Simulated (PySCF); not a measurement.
## Electronic structure of C6H12BP in real space

```yaml
atoms:
  - { symbol: C, position_ang: [2.1631, -1.0391, 0.2673] }
  - { symbol: B, position_ang: [1.3336, 0.2246, -0.1838] }
  - { symbol: C, position_ang: [1.7138, 1.6603, 0.3449] }
  - { symbol: P, position_ang: [-0.0056, 0.0216, -1.5157] }
  - { symbol: C, position_ang: [-0.7993, -1.5234, -0.9836] }
  - { symbol: C, position_ang: [-1.8776, -1.3474, -0.2333] }
  - { symbol: C, position_ang: [-2.2312, 0.0687, 0.1128] }
  - { symbol: C, position_ang: [-1.4654, 0.9907, -0.8407] }
  - { symbol: H, position_ang: [1.5328, -1.7242, 0.8363] }
  - { symbol: H, position_ang: [2.5096, -1.6092, -0.5949] }
  - { symbol: H, position_ang: [3.0300, -0.8071, 0.8829] }
  - { symbol: H, position_ang: [1.1929, 2.4753, -0.1547] }
  - { symbol: H, position_ang: [2.7834, 1.8468, 0.2516] }
  - { symbol: H, position_ang: [1.4913, 1.7359, 1.4101] }
  - { symbol: H, position_ang: [-0.4121, -2.4801, -1.2929] }
  - { symbol: H, position_ang: [-2.4786, -2.1519, 0.1641] }
  - { symbol: H, position_ang: [-1.9398, 0.2581, 1.1522] }
  - { symbol: H, position_ang: [-3.3080, 0.2365, 0.0402] }
  - { symbol: H, position_ang: [-1.1414, 1.9135, -0.3612] }
  - { symbol: H, position_ang: [-2.0966, 1.2608, -1.6914] }
```

Geometry: GFN2-xTB.

Computed with PySCF, PBE0/pcSseg-1, SCF density, gas phase, non-relativistic.

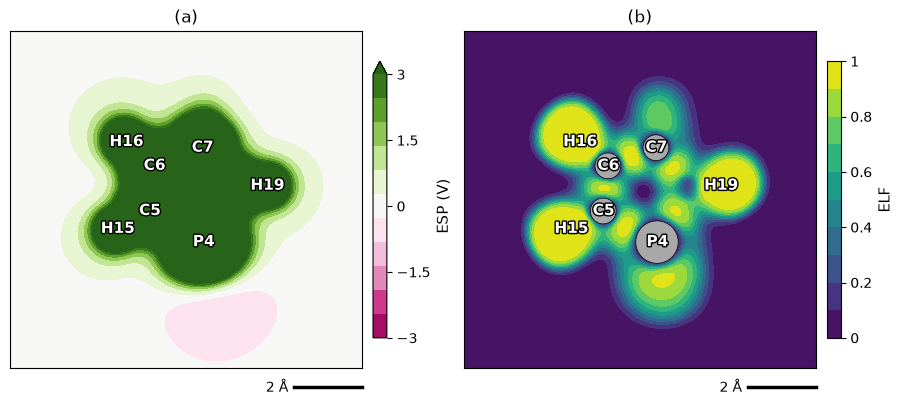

Figure 1. (a) electrostatic potential; (b) electron localisation function on the plane of atoms C5, C6 and C7. Grey discs cover the atomic cores in the ELF map.

What do the fields say about this system?

Answer. The section cuts through P, C and H sites.
C–C (1.33 Å): the ELF peaks at about 0.90 between the atoms (a short, multiple covalent bond).
C–P (1.82 Å): the ELF peaks at about 0.95 between the atoms (a covalent bond).
C–H (1.08 Å): the ELF climbs to about 1 towards the hydrogen, as it does in any bond to H: an ordinary covalent bond to hydrogen.
C–C (1.50 Å): the ELF peaks at about 0.95 between the atoms, as expected for localised, covalent bonding.
The ELF also peaks beside P4, away from the bonds: lone-pair regions.
In this plane, outside the dense part of the molecule, the potential is most negative (−0.6 V) near P4.

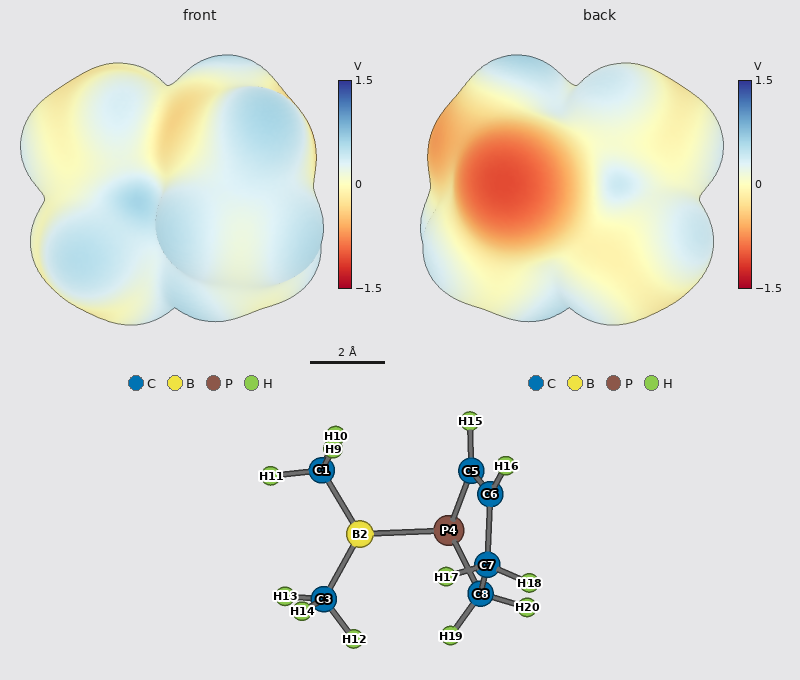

Figure 2. The electrostatic potential painted on the density surface at 0.001 e/bohr³, seen from the front and from behind; red is negative and blue positive. The bare structure is drawn below in the same view.

Where is the surface potential most negative and most positive?

Answer. The most negative region (about −1.0 V, or −23 kcal/mol for a unit charge) lies over P4, the most positive (about +0.6 V, or +14 kcal/mol for a unit charge) over B2, H15 and H16.

What dipole moment does the calculation give?

Answer. Its dipole moment is 1.57 D.

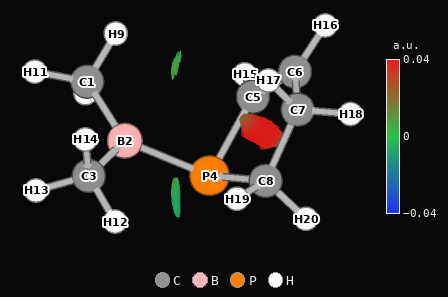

Figure 3. Non-covalent interaction (NCI) plot: the surface where the reduced density gradient is 0.5, for densities under 0.05 a.u., coloured by sign(λ₂)ρ; seen at an oblique angle.

Which non-covalent interactions does the plot reveal?

Answer.
- Between H19 and C8 on one side and H12 and C3 on the other: a weak contact, attractive (blue-green) on one side and crowded (olive to red) on the other
- Between H9 and C1 on one side and C5 on the other: a weak contact (green)
- Inside the ring or cage of P4, C5, C6, C7 and C8: steric crowding (red)

The PBE0/pcSseg-1 NMR shielding run behind this (20 atoms in its input) needed 37 s of wall time on one thread of Arm Neoverse V2, with a peak memory of 0.92 GiB. The host was shared with other jobs.
